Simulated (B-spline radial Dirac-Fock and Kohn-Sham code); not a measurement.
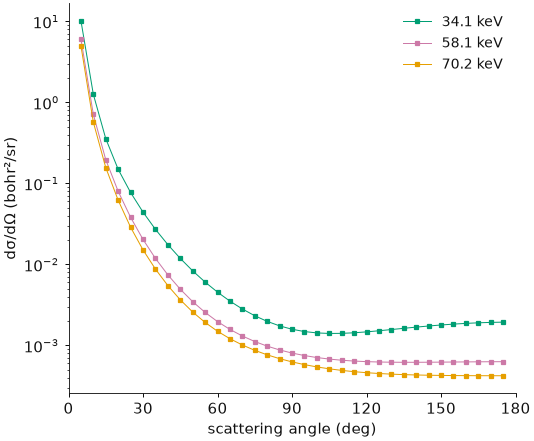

Differential cross section for elastic electron scattering against angle at 34.1 keV, 58.1 keV and 70.2 keV, computed at the marked angles. Species: neutral mendelevium. Level of theory: Dirac partial waves in the static Dirac–Fock field with Furness–McCarthy exchange, no polarisation or absorption; calculated with a B-spline radial code.

By what factor does the cross section at 34.1 keV drop from 5° to 175°?

Answer. From 10.2 to 0.0019 bohr²/sr, a factor of 5300.

Where are the minima at 34.1 keV?

Answer. Near 105° (0.0014 bohr²/sr), to the spacing of the grid.

What does this calculation give for the integrated and first transport cross sections at 34.1 keV, and for the share scattered backwards?

Answer. 1.96 and 0.0384 bohr²; 0.50 % goes into the backward hemisphere.
